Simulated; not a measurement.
# Simulated STM of Fe(110)-(rectangular two-atom cell)-Na surface alloy, part 2 of 4

Wanted: filled- and empty-state images of Fe(110)-(rectangular two-atom cell)-Na surface alloy.

Plane-wave DFT, LDA, built-in PAW (the session's first sound run).

So far: Set-up; Relaxing the slab.

## Step 2: Relaxing the slab (continued)

Site moment by atom:

| atom | site moment (μB) |
| --- | --- |
| Fe1 | 2.59 |
| Fe2 | 2.59 |
| Fe3 | 2.16 |
| Fe4 | 2.34 |
| Fe5 | 1.76 |
| Fe6 | 2.51 |
| Fe7 | 2.24 |
| Na8 | 0.00 |

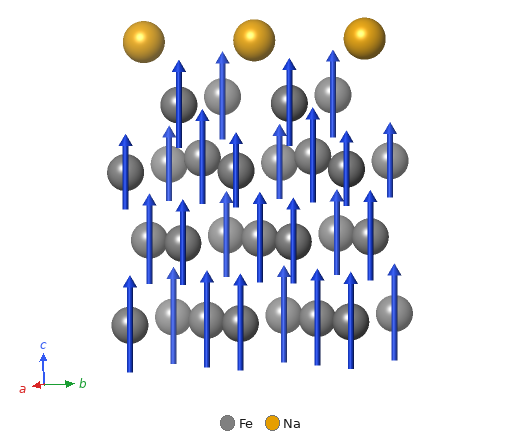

Site moment as arrows, the longest 2.59 μB. Up and down stand for the sign. Arrows give size and sign along the axis of quantisation, drawn up and down the page. 1×2×1 cells are drawn. Some periodic images of atoms are drawn too.

The relaxation took 5 steps and lowered the energy by 0.91 eV; the largest force on the free atoms ends at 0.0081 eV/Å.

The work function of the upper face is 2.99 eV.

## Step 3: Images and spectra

This step: plane-wave DFT, LDA, built-in PAW; Tersoff-Hamann images.

In the Tersoff-Hamann model the current follows the density of the states between the Fermi level and the bias, at the tip's place. That density is a faint tail, so the mesh is dense, empty bands are added and converged tightly, and narrow windows give the spectrum.

Input file input.yaml:

```yaml
crystal:
  lattice:
    - [4.058792924, 0.0, 0.0]
    - [0.0, 2.87, 0.0]
    - [0.0, 0.0, 23.932189386]
  atoms:
    - { symbol: Fe, position: [0.0, 0.0, 0.3551701795], spin: 2.5 }
    - { symbol: Fe, position: [0.5, 0.5, 0.3551701795], spin: 2.5 }
    - { symbol: Fe, position: [0.0, 0.5, 0.4399679566], spin: 2.5 }
    - { symbol: Fe, position: [0.5, 0.0, 0.4399679566], spin: 2.5 }
    - { symbol: Fe, position: [0.0, 0.0, 0.5150693016], spin: 2.5 }
    - { symbol: Fe, position: [0.5, 0.5, 0.5250684876], spin: 2.5 }
    - { symbol: Fe, position: [0.0, 0.5, 0.584891824], spin: 2.5 }
    - { symbol: Na, position: [0.5, 0.0, 0.6473336568] }
magnetization:
  spin_polarized: true
kpoints:
  mp_grid: { grid: [16, 20, 1] }
hamiltonian:
  xc: lda
scf:
  occupations: { method: fermi_dirac, width: 0.05 }
  convergence: { dr2_threshold: 1.0e-09 }
  n_extra_bands: 18
efield:
  axis: 3
  dipole_correction: true
  ramp_position: 0.97
  ramp_width: 0.06
output:
  band_densities:
    - { e_range: [-0.05, 0] }
    - { e_range: [-0.4, 0] }
    - { e_range: [-1.2, 0] }
    - { e_range: [0, 0.05] }
    - { e_range: [0, 0.4] }
    - { e_range: [0, 1.2] }
    - { e_range: [-2.0, -1.8] }
    - { e_range: [-1.8, -1.6] }
    - { e_range: [-1.6, -1.4] }
    - { e_range: [-1.4, -1.2] }
    - { e_range: [-1.2, -1.0] }
    - { e_range: [-1.0, -0.8] }
    - { e_range: [-0.8, -0.6] }
    - { e_range: [-0.6, -0.4] }
    - { e_range: [-0.4, -0.2] }
    - { e_range: [-0.2, 0.0] }
    - { e_range: [0.0, 0.2] }
    - { e_range: [0.2, 0.4] }
    - { e_range: [0.4, 0.6] }
    - { e_range: [0.6, 0.8] }
    - { e_range: [0.8, 1.0] }
    - { e_range: [1.0, 1.2] }
    - { e_range: [1.2, 1.4] }
    - { e_range: [1.4, 1.6] }
    - { e_range: [1.6, 1.8] }
    - { e_range: [1.8, 2.0] }
  band_residual_tolerance: 0.0001
  dos: { projected: true, e_range: [-5, 4] }
  write_potential: true
  write_density: true
  volumetric_format: npy
```

Run with:

```
$ dft run input.yaml --threads 4 --pin off --max-ram 12288MiB --backend cpu --events-out ev --progress --plain --runs-dir out
```

Numbers of over 12 decimals in the logs are rounded to 6 here.

Output:

```text
Warning: the band count 79 (scf.n_extra_bands) hosts the net moment |M| = 17.5000 μB (N_el = 121) but caps the reachable moment at 2·n_bands − N_el = 37.0000 μB, below the 84 bands that the automatic rule leaves for it — a moment growing past the seed, or the majority channel's smearing tail, pins there with fewer empty majority states than that count leaves; raise or omit scf.n_extra_bands unless the cap is intended
[...]
Crystal: 8 atoms, lattice volume = 278.780 Å³
Basis set: ecut = 420 eV, 5463 PW (Γ)
Bands: 79, of which v1, the nominal top of the filled ones, is band 61 counted from 1 (60 counted from 0)
Symmetry: 4 space group operations
k-points: 99 of 320
[...]
Starting moments: Σ|m| = 17.5 μB on 7 of 8 sites
[...]
SCF iter   1: F=—  HF=-32400.176344 eV  |F-HF|=—  |Δ(HF+E_count)|=         —  Δρ=3.80e-2 (↑3.32e-2 ↓3.80e-2)  dr2=2.35e1  dr2_m=1.66e0  M=16.003 μB ∫|m|=16.095 μB  β_m=1.00  ethr=3.10e-3  p=-0.000 e·Å  D=-2.46e-6 V/Å  ΔV_dip=0.00 eV  dr2_dipole=1.07e0  V_vac-E_F(+/−)=7.67/7.67 eV  ⟨swp⟩=10.2  Hψ=80446  notcnv=0  defer=65
[...]
SCF iter  19: F=-32401.160333 eV  HF=-32401.160333 eV  |F-HF|=1.75e-10  |Δ(HF+E_count)|=  6.55e-11  Δρ=9.21e-8 (↑5.53e-8 ↓9.21e-8)  dr2=5.82e-11  dr2_m=3.55e-12  M=16.752 μB ∫|m|=17.149 μB  ethr=1.00e-12  p=0.133 e·Å  D=8.65e-2 V/Å  ΔV_dip=-2.07 eV  dr2_dipole=6.81e-14  V_vac-E_F(+/−)=3.00/5.07 eV  ⟨swp⟩=2.3  Hψ=35588  notcnv=0
SCF 1 converged in 19 iterations: F = -32401.160333 eV  dr2 = 5.82e-11
[...]
NSCF: frozen V_eff on 91 k-points
efield: sawtooth ramp at fractional position 0.9700 (kept from the solve that this one continues, or follows in the run), width 0.0600; the density the first Hamiltonian is built on has a dipole p = 0.133 e·Å; the dipole correction subtracts the counter field D = 8.65e-2 V/Å, which shifts the + side's vacuum level by -2.07 eV against the − side's; the planar-averaged density in the ramp window peaks in size at 9.7e-6 e/Å³
SCF converged after 19 iterations
an eigenvalue changed by more than its tolerance at an iteration that met the thresholds in force, so the SCF went on 1 time: the last check found none over its tolerance
Magnetization: 16.7523 μB (68.8761 up, 52.1239 down)
Absolute magnetization: 17.1501 μB (∫|ρ↑−ρ↓|, with the PAW one-centre terms)
[...]
Per-site moments (μB) at R_I (Å): [(2.604545, 1.025266), (2.595269, 1.025266), (2.199007, 0.948719), (2.368024, 1.025266), (1.797250, 0.908576), (2.553806, 1.024481), (2.255548, 0.908576), (-0.000509521, 1.183875)]
Free energy (F): -32401.160333 eV
[...]
Internal energy: -32401.090960 eV  (E = F + TS)
E sigma→0 (E₀):  -32401.125647 eV
Entropy (-TS):   -0.069372 eV (-8.672 meV/atom)
Fermi energy:    3.030975 eV
Dipole field:    D = 0.086484 V/Å  (p = 0.133241 e·Å, saw-weighted, corrected)
Work function:   Φ+ = 2.9963 eV   Φ− = 5.0660 eV
[...]
--- Band table (eV; the first three rows and the last of 198) ---
  k-point 0 ↑: bands = [... 57 lower, 1.8545, 1.9834, 1.9890, 2.0133, 2.0182, 2.1106, 2.2735, 2.5503, ... 14 higher]
  k-point 1 ↑: bands = [... 57 lower, 1.8641, 1.9572, 1.9863, 1.9993, 2.0201, 2.1116, 2.3063, 2.4660, ... 14 higher]
  k-point 2 ↑: bands = [... 57 lower, 1.8930, 1.9561, 1.9567, 1.9725, 2.0258, 2.1145, 2.3648, 2.3891, ... 14 higher]
  k-point 98 ↓: bands = [... 57 lower, 4.3955, 4.4557, 4.4960, 4.5962, 4.7067, 4.8373, 4.8820, 4.9380, ... 14 higher]
--- Band densities, each state counted as filled ---
  window                                       electrons  max residual (eV)  cut levels
  e_range: [-0.05, 0]                0.112500 + 0.287500             2.3e-6           0
  e_range: [-0.4, 0]                 2.184375 + 2.368750             2.9e-6           0
  e_range: [-1.2, 0]                10.681250 + 7.718750             3.1e-6           0
  e_range: [0, 0.05]                 0.212500 + 0.137500             2.9e-6           0
  e_range: [0, 0.4]                  0.934375 + 1.881250             1.1e-5           0
  e_range: [0, 1.2]                  2.253125 + 7.387500             4.4e-5           0
  e_range: [-2, -1.8]                1.015625 + 1.134375             2.4e-6           0
  e_range: [-1.8, -1.6]              1.487500 + 1.209375             2.5e-6           0
  e_range: [-1.6, -1.4]              1.893750 + 1.350000             3.0e-6           0
  e_range: [-1.4, -1.2]              2.071875 + 1.156250             3.3e-6           0
  e_range: [-1.2, -1]                2.443750 + 1.287500             2.8e-6           0
  e_range: [-1, -0.8]                2.484375 + 1.543750             3.1e-6           0
  e_range: [-0.8, -0.6]              2.015625 + 1.453125             2.7e-6           0
  e_range: [-0.6, -0.4]              1.553125 + 1.065625             2.7e-6           0
  e_range: [-0.4, -0.2]              1.253125 + 1.300000             2.9e-6           0
  e_range: [-0.2, 0]                 0.931250 + 1.068750             2.5e-6           0
  e_range: [0, 0.2]                  0.496875 + 0.890625             7.7e-6           0
  e_range: [0.2, 0.4]                0.437500 + 0.990625             1.1e-5           0
  e_range: [0.4, 0.6]                0.403125 + 1.043750             3.7e-5           0
  e_range: [0.6, 0.8]                0.253125 + 1.303125             2.6e-5           0
  e_range: [0.8, 1]                  0.328125 + 1.575000             4.4e-5           0
  e_range: [1, 1.2]                  0.334375 + 1.584375             1.9e-5           0
  e_range: [1.2, 1.4]                0.240625 + 2.318750             1.2e-5           0
  e_range: [1.4, 1.6]                0.293750 + 2.384375             7.8e-6           0
  e_range: [1.6, 1.8]                0.296875 + 2.181250             6.0e-6           0
  e_range: [1.8, 2]                  0.290625 + 1.793750             8.5e-6           0
```

Elapsed: 8.3 min, on 4 threads of Arm Neoverse V1, shared host; peak memory 3.9 GiB; 33 min of CPU time.

This step gave:

- energy at zero smearing: -32401.1256 eV
- total moment: 16.75 μB
- site moments: 2.605, 2.595, 2.199, 2.368, 1.797, 2.554, 2.256, -5.10e-4 μB
- work function, upper face: 2.996 eV
- work function, lower face: 5.066 eV
- dipole along the normal: 0.1332 e·Å
- decay constant at -0.05 V: 0.8491 Å⁻¹
- decay constant at -0.4 V: 0.9069 Å⁻¹
- decay constant at -1.2 V: 0.9197 Å⁻¹
- decay constant at +0.05 V: 0.8314 Å⁻¹
- decay constant at +0.4 V: 0.8786 Å⁻¹
- decay constant at +1.2 V: 0.7285 Å⁻¹
- step between the vacuum levels: -2.070 eV

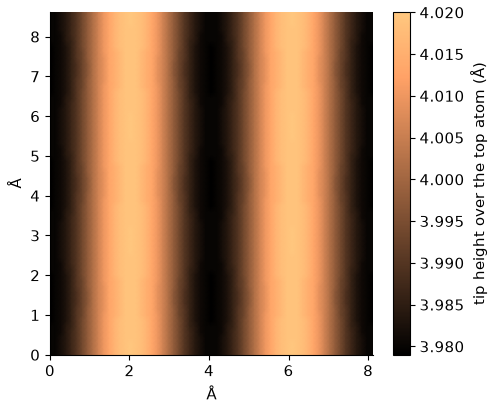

Tip height over the top atom over a1 and a2. Constant current at the density 1.275e-05 e/Å^3, sample bias +0.05 V, tip polarisation 0.4 along the up spin. The cell is repeated, with its origin at the lower left corner.

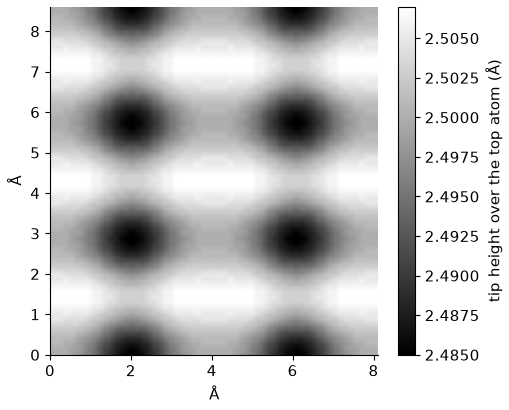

Tip height over the top atom over a1 and a2. Constant current at the density 6.526e-04 e/Å^3, sample bias +0.4 V. The cell is repeated, with its origin at the lower left corner.

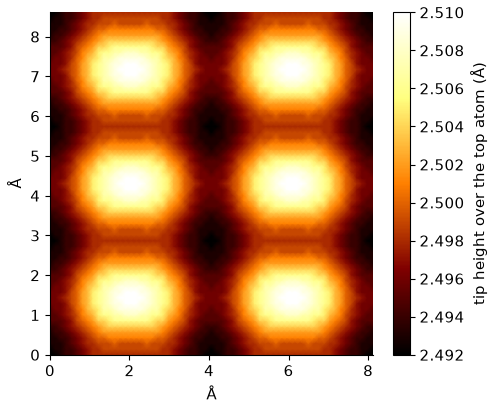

Tip height over the top atom over a1 and a2. Constant current at the density 6.506e-04 e/Å^3, sample bias +0.4 V, tip polarisation 0.4 along the up spin. The cell is repeated, with its origin at the lower left corner.

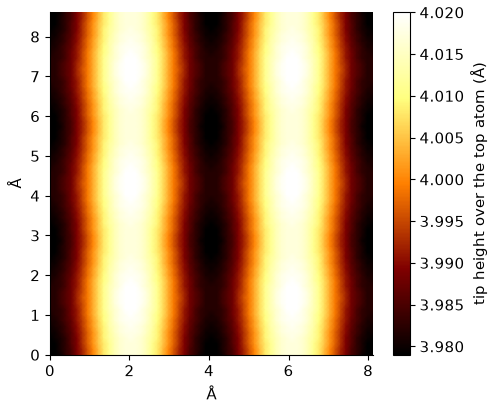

Tip height over the top atom over a1 and a2. Constant current at the density 4.639e-04 e/Å^3, sample bias +1.2 V, tip polarisation 0.4 along the up spin. The cell is repeated, with its origin at the lower left corner.

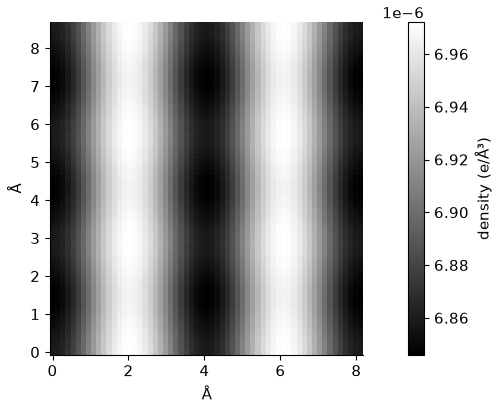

Density over a1 and a2. Constant height 4 Å over the top atom, sample bias -0.05 V, tip polarisation 0.4 along the up spin. The cell is repeated, with its origin at the lower left corner.

The local density of states 4 A over the top atom by energy, zero at the Fermi level; values in e/(Å³ eV):

| energy (eV) | mean over the cell | over Na (atom 8) | over Fe (atom 7) |
| --- | --- | --- | --- |
| -1.90 | 1.2e-5 | 1.2e-5 | 1.2e-5 |
| -1.70 | 1.0e-5 | 1.1e-5 | 1.0e-5 |
| -1.50 | 4.1e-5 | 4.3e-5 | 3.8e-5 |
| -1.30 | 2.4e-5 | 2.6e-5 | 2.2e-5 |
| -1.10 | 1.8e-5 | 1.9e-5 | 1.8e-5 |
| -0.90 | 7.6e-5 | 7.9e-5 | 7.4e-5 |
| -0.70 | 1.0e-4 | 1.0e-4 | 1.0e-4 |
| -0.50 | 1.1e-4 | 1.1e-4 | 1.1e-4 |
| -0.30 | 2.1e-4 | 2.1e-4 | 2.1e-4 |
| -0.10 | 1.2e-4 | 1.2e-4 | 1.2e-4 |
| -0.03 | 1.2e-4 | 1.2e-4 | 1.2e-4 |
| 0.03 | 1.9e-4 | 2.0e-4 | 1.9e-4 |
| 0.10 | 1.4e-4 | 1.4e-4 | 1.4e-4 |
| 0.30 | 1.3e-4 | 1.3e-4 | 1.3e-4 |
| 0.50 | 2.3e-4 | 2.3e-4 | 2.4e-4 |
| 0.70 | 3.3e-4 | 3.4e-4 | 3.1e-4 |
| 0.90 | 5.5e-4 | 5.7e-4 | 5.3e-4 |
| 1.10 | 7.2e-4 | 7.4e-4 | 7.0e-4 |
| 1.30 | 8.2e-4 | 8.5e-4 | 8.0e-4 |
| 1.50 | 0.00140 | 0.00149 | 0.00131 |
| 1.70 | 0.00159 | 0.00171 | 0.00146 |
| 1.90 | 0.00204 | 0.00218 | 0.00191 |

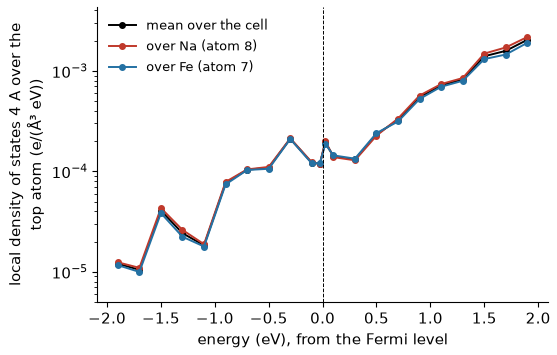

Local density of states 4 A over the top atom against energy.

Spin polarisation of the vacuum states at 4 A against energy, zero at the Fermi level:

| energy (eV) | mean over the cell | over Na (atom 8) | over Fe (atom 7) |
| --- | --- | --- | --- |
| -1.90 | 0.794 | 0.775 | 0.814 |
| -1.70 | 0.542 | 0.505 | 0.581 |
| -1.50 | -0.332 | -0.353 | -0.309 |
| -1.30 | 0.240 | 0.136 | 0.361 |
| -1.10 | 0.117 | 0.0614 | 0.175 |
| -0.90 | -0.616 | -0.626 | -0.606 |
| -0.70 | -0.613 | -0.629 | -0.596 |
| -0.50 | -0.697 | -0.706 | -0.688 |
| -0.30 | -0.265 | -0.277 | -0.252 |
| -0.10 | 0.477 | 0.471 | 0.485 |
| -0.03 | 0.391 | 0.454 | 0.331 |
| 0.03 | 0.781 | 0.773 | 0.789 |
| 0.10 | 0.144 | 0.165 | 0.123 |
| 0.30 | 0.104 | 0.156 | 0.0564 |
| 0.50 | 0.438 | 0.515 | 0.365 |
| 0.70 | 0.238 | 0.258 | 0.218 |
| 0.90 | 0.172 | 0.166 | 0.180 |
| 1.10 | 0.343 | 0.347 | 0.338 |
| 1.30 | -0.312 | -0.302 | -0.323 |
| 1.50 | 0.0158 | 0.0286 | 0.00130 |
| 1.70 | -0.151 | -0.130 | -0.176 |
| 1.90 | -0.395 | -0.375 | -0.417 |

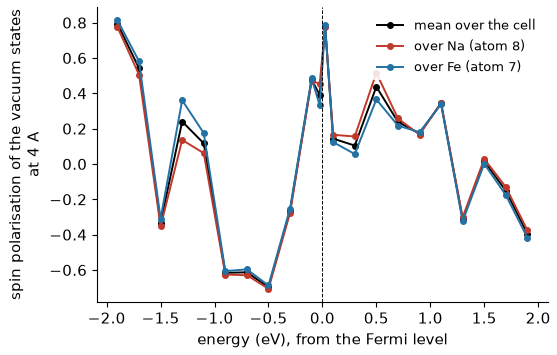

Spin polarisation of the vacuum states at 4 A against energy.

States from 0 to 1.2 eV. Planar mean of the window's density against height over the top atom:

| height over the top atom (Å) | planar mean of the window's density (e/Å³) |
| --- | --- |
| 1.50 | 0.00931 |
| 1.75 | 0.00742 |
| 2.00 | 0.00576 |
| 2.25 | 0.00436 |
| 2.50 | 0.00324 |
| 2.75 | 0.00237 |
| 3.00 | 0.00171 |
| 3.25 | 0.00122 |
| 3.50 | 8.6e-4 |
| 3.75 | 6.0e-4 |
| 4.00 | 4.2e-4 |
| 4.25 | 2.9e-4 |
| 4.50 | 2.0e-4 |
| 4.75 | 1.4e-4 |
| 5.00 | 9.3e-5 |
| 5.25 | 6.3e-5 |
| 5.50 | 4.3e-5 |
| 5.75 | 2.9e-5 |
| 6.00 | 2.0e-5 |
| 6.25 | 1.3e-5 |
| 6.50 | 8.9e-6 |
| 6.75 | 6.0e-6 |

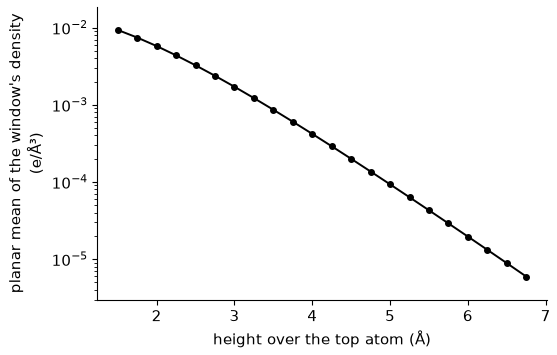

Planar mean of the window's density, plotted against height over the top atom.

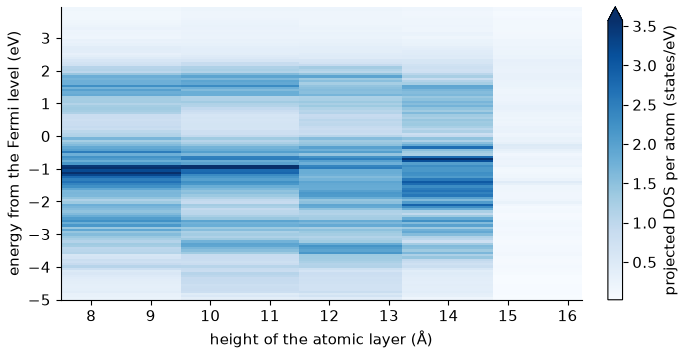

Projected DOS per atom over height of the atomic layer and energy from the Fermi level. Layers: Fe2 Fe2 Fe2 Fe Na from below.

Site moment by atom:

| atom | site moment (μB) |
| --- | --- |
| Fe1 | 2.60 |
| Fe2 | 2.60 |
| Fe3 | 2.20 |
| Fe4 | 2.37 |
| Fe5 | 1.80 |
| Fe6 | 2.55 |
| Fe7 | 2.26 |
| Na8 | 0.00 |

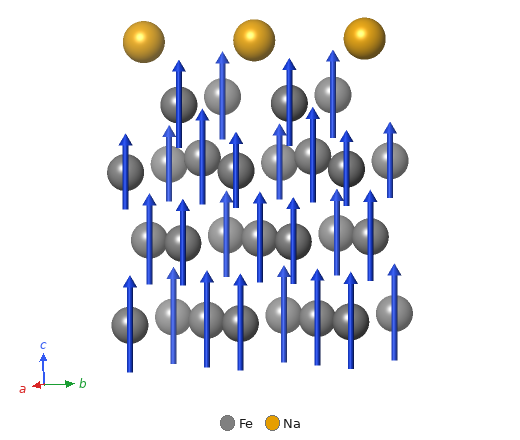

Site moment as arrows, the longest 2.60 μB. Up and down stand for the sign. Arrows give size and sign along the axis of quantisation, drawn up and down the page. 1×2×1 cells are drawn. Some periodic images of atoms are drawn too.

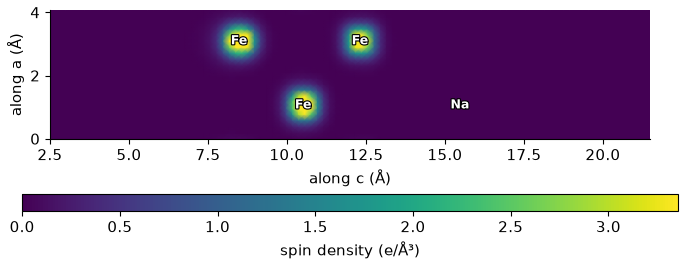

Spin density in the ca plane at fractional y = 0.000, with atoms of Fe and Na within 0.2 Å of it. The map starts off the cell's origin, so that atoms lie inside it. The far vacuum is left out of the map.

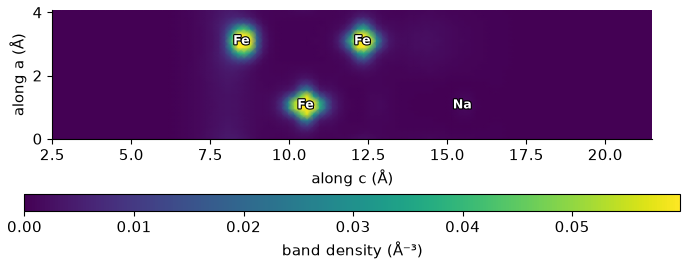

Band density in the ca plane at fractional y = 0.000, with atoms of Fe and Na within 0.2 Å of it. The map starts off the cell's origin, so that atoms lie inside it. The far vacuum is left out of the map.

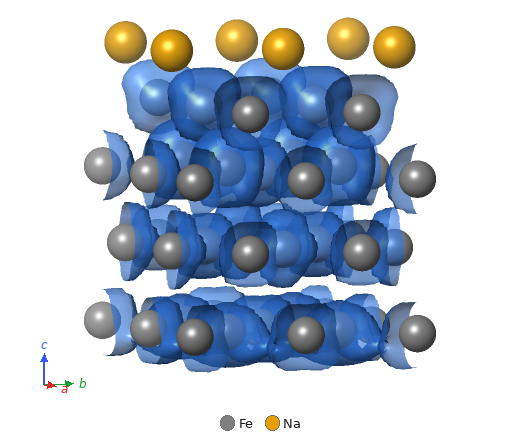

Surface of band density = 0.0034 Å⁻³, which holds about 70 % of the integral of its size. 2×2×1 cells are drawn.

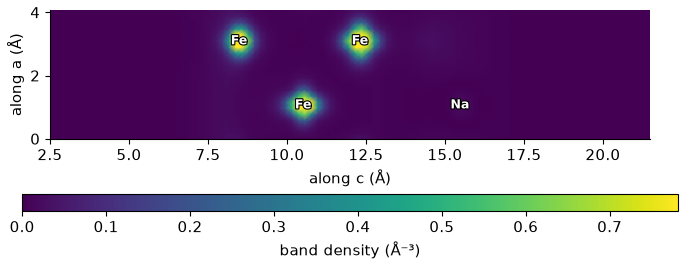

Band density in the ca plane at fractional y = 0.000, with atoms of Fe and Na within 0.2 Å of it. The map starts off the cell's origin, so that atoms lie inside it. The far vacuum is left out of the map.

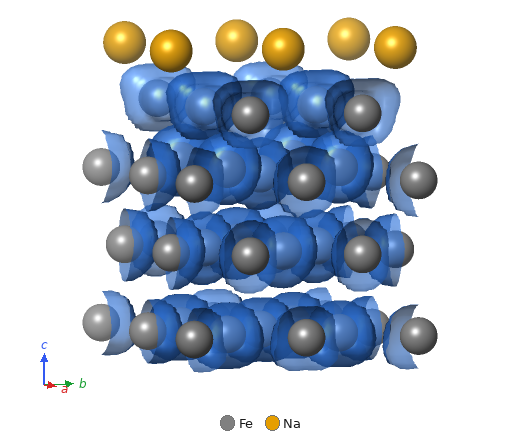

Surface of band density = 0.042 Å⁻³, which holds about 70 % of the integral of its size. 2×2×1 cells are drawn.

By hand: a state at energy E under a flat barrier decays with κ = 0.512 √(barrier in eV) Å⁻¹. For the window at +0.05 V the mean barrier is 3.00 − (+0.03) = 2.97 eV, so κ = 0.88 Å⁻¹ for states at the zone centre; the fit gives 0.83 Å⁻¹. It is smaller, as where the barrier has not reached its full height so near the surface.

Over the biases and setpoints the corrugation runs from 0.011 to 0.14 Å.

(Part 2 of 4 ends here.)

[Logs are printed without paths, hosts, clocks, repeated set-up lines and the standing remarks that a program may print on its own settings, such as how far it seeks lower states.]

[Hosts, paths, dates, database ids (printed as entryN), source tags and the programs' standing remarks are cut or masked in the printed files.]
